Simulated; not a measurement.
## Electronic structure of C₂H₈AlN···H₂ in real space

Input file:

```
crystal:
  periodic: [false, false, false]
  atoms:
    - {symbol: Al, position_ang: [-0.357703, 0.079381, 0.129317]}
    - {symbol: H, position_ang: [1.238097, -1.127742, -1.677842]}
    - {symbol: C, position_ang: [0.319884, -0.944946, 1.649031]}
    - {symbol: N, position_ang: [-1.654710, -0.633239, -0.853618]}
    - {symbol: H, position_ang: [1.868658, -0.880896, -1.357153]}
    - {symbol: C, position_ang: [0.248373, 1.884800, -0.307877]}
    - {symbol: H, position_ang: [-0.040283, -0.528437, 2.595953]}
    - {symbol: H, position_ang: [1.413196, -0.920706, 1.695129]}
    - {symbol: H, position_ang: [0.012525, -1.993862, 1.618611]}
    - {symbol: H, position_ang: [-2.069626, -1.537082, -0.695147]}
    - {symbol: H, position_ang: [-2.103449, -0.181281, -1.633724]}
    - {symbol: H, position_ang: [1.339474, 1.962863, -0.272927]}
    - {symbol: H, position_ang: [-0.075607, 2.206678, -1.301343]}
    - {symbol: H, position_ang: [-0.138728, 2.614369, 0.411589]}
basis:
  gaussian: {orbitals: def2-TZVPP}
hamiltonian: {xc: pbe0, dispersion: d4}
output: {orbitals: {seedname: orbitals}}
```

Launched as:

```sh
dft run in.yaml --threads 4 --pin off --events-out ev --progress --plain --max-ram 9574MiB
```

The product side of a reaction path; geometry: PBE0-D4/def2-TZVP.

The calculation used RKS PBE0-D4/def2-TZVPP.

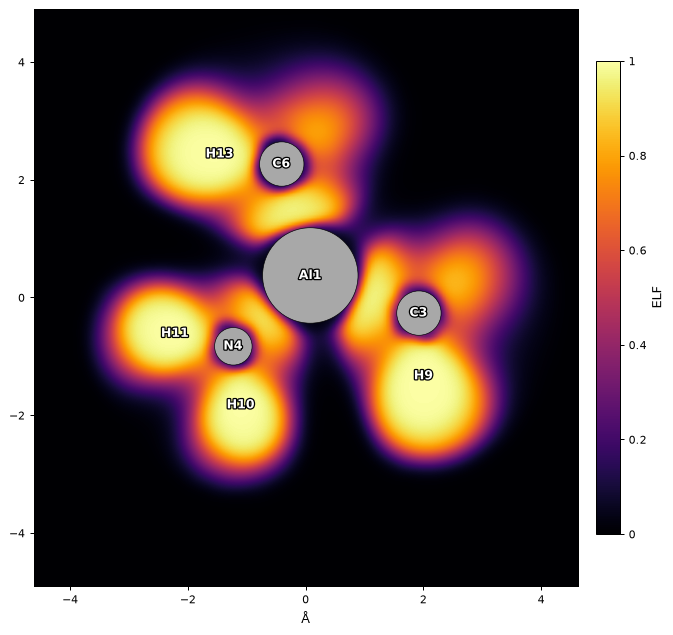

Figure 1. ELF on the plane of atoms Al1, N4 and H11. Grey discs cover the atomic cores.

Describe what can be read from this map.

Answer.
- Atoms in the plane: Al, C, N and H.
- Al–N (1.78 Å): the ELF peaks at about 0.90 in the valence shell of N, 0.7 Å from its nucleus, and is about 0.65 at the midpoint.
- C–Al (1.95 Å): the ELF peaks at about 0.95 between the atoms, as expected for a shared but strongly polarised pair.
- N–H (1.01 Å): the ELF climbs to about 1 towards the hydrogen, as it does in any bond to H; an ordinary covalent bond to hydrogen.
- C–H (1.09 Å): the ELF climbs to about 1 towards the hydrogen; an ordinary covalent bond to hydrogen.

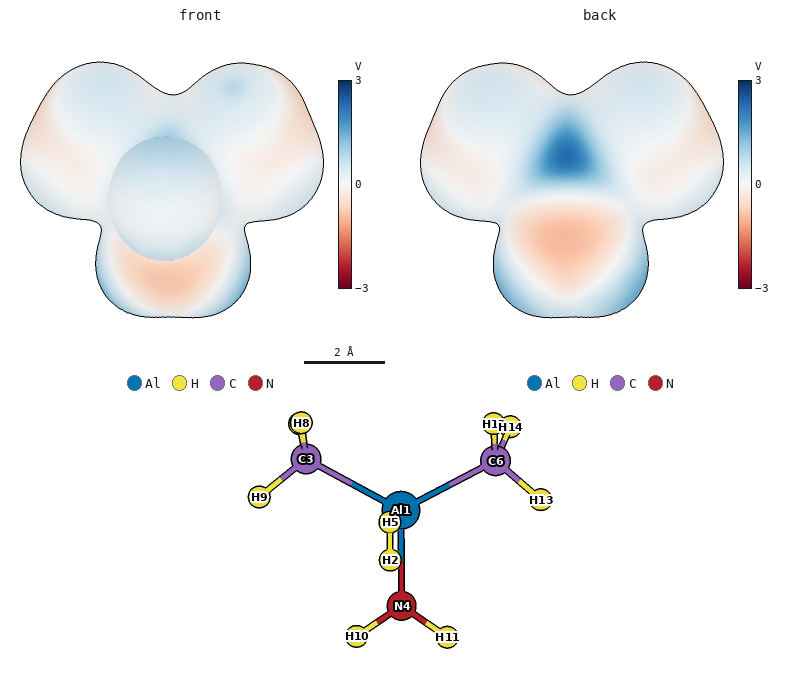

Figure 2. The electrostatic potential painted on the density surface at 0.002 e/bohr³, seen from the front and from behind; the colour scale runs from red (negative) to blue (positive). The bare structure is drawn below in the same view.

Where is the surface potential most negative and most positive?

Answer. The most negative region (about −0.9 V) lies over N4, the most positive (about +2.0 V) over Al1.

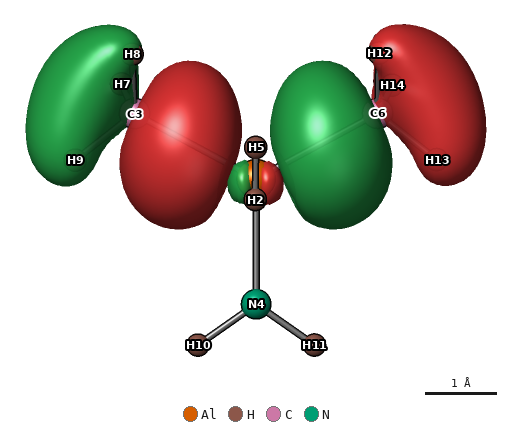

Figure 3. The HOMO−1 at ±0.1 Å⁻³ᐟ² (green and red are the two phases), seen across its widest extent.

Describe this orbital and give its energy.

Answer. Its weight (Hirshfeld) is mainly on C3 (about 30 %), C6 (about 30 %) and Al1 (about 20 %). Its energy is −7.51 eV.

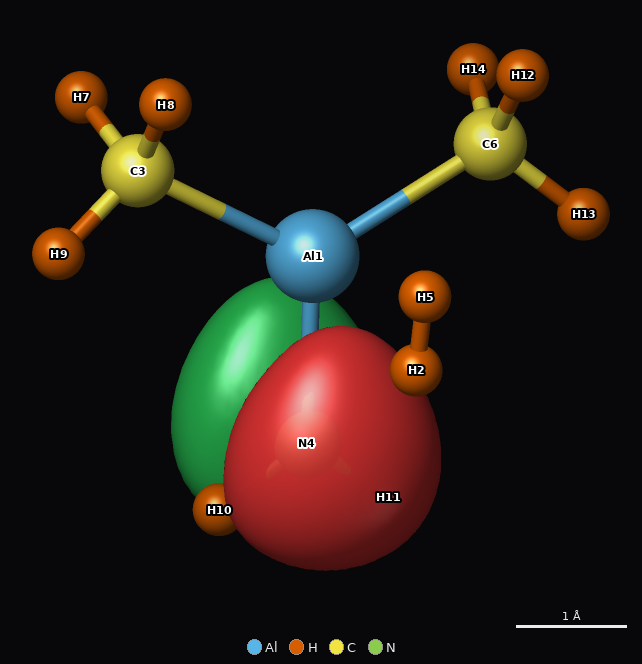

Figure 4. The HOMO at ±0.15 Å⁻³ᐟ² (green and red are the two phases), seen at a tilt.

What is the character of this orbital?

Answer. Its weight (Hirshfeld) is mainly on N4 (about 70 %); largely a lone pair of N4. Its energy is −7.13 eV.

The PBE0-D4/def2-TZVPP run behind this (14 atoms in its input) took 7 s on 4 threads of AMD EPYC. The host was shared with other jobs. The program was a development build.
